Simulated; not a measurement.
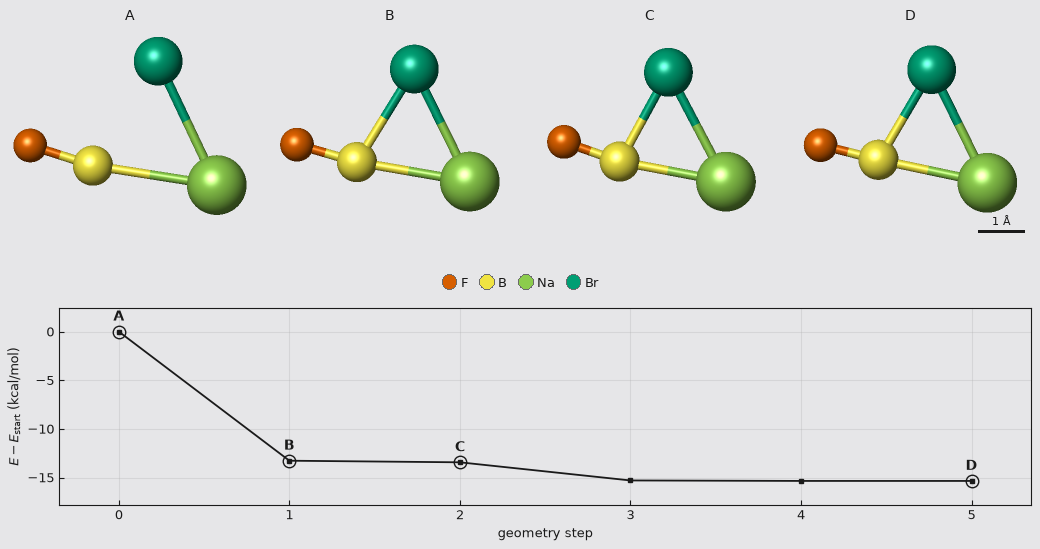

Frames of a relaxation of NaBBrF, marked on the history of the run. Style: ball-and-stick. Shown face on.

It is one of the separated reactants of a reaction.

The calculation used RKS PBE-D4/def2-SVP.

Input file:
```yaml
crystal:
  periodic: [false, false, false]
  atoms:
    - {symbol: F, position_ang: [0.043950, 1.730917, 1.137129]}
    - {symbol: B, position_ang: [0.313346, 0.367575, 0.766256]}
    - {symbol: Na, position_ang: [0.595419, -2.149252, -0.289897]}
    - {symbol: Br, position_ang: [-0.952716, 0.050760, -1.613488]}
basis:
  gaussian: {orbitals: def2-SVP}
hamiltonian: {xc: pbe, dispersion: d4}
relax: {f_tol: 0.03, max_steps: 250}
```

Launched with:
```bash
dft run in.yaml --threads 2 --pin off --events-out ev --progress --plain --max-ram 4352MiB
```

Question: Describe the path.

Answer: The largest move after the best rigid fit is that of Br4, 0.24 Å. Largest moves by element: Br 0.24 Å, F 0.23 Å, Na 0.21 Å, B 0.18 Å. Some distances before and after: B2–Br4 2.714 → 2.306 Å, B2–Na3 2.744 → 2.433 Å, Na3–Br4 2.998 → 2.757 Å, F1–B2 1.438 → 1.306 Å. Bond angles that change, for instance: F1–B2–Na3 171.1° → 177.7°, B2–Na3–Br4 56.2° → 52.3°. The energy falls by 15.4 kcal/mol in 5 geometry steps. The largest force component goes from 4 to 0.017 eV/Å. The run took 9 s on 2 threads of Arm Neoverse V1 (shared host). From step 0 to 1: Br4 moves most (0.19 Å), energy −13.3 kcal/mol. From step 1 to 2: F1 moves most (0.17 Å), energy −0.16 kcal/mol. From step 2 to 5: F1 moves most (0.10 Å), energy −1.92 kcal/mol.

```tsv
step	E − E(0), kcal/mol	largest force component, eV/Å
0	0.00	3.9965
1	-13.27	2.1084
2	-13.44	0.9624
3	-15.30	0.1511
4	-15.35	0.0305
5	-15.35	0.0175
```
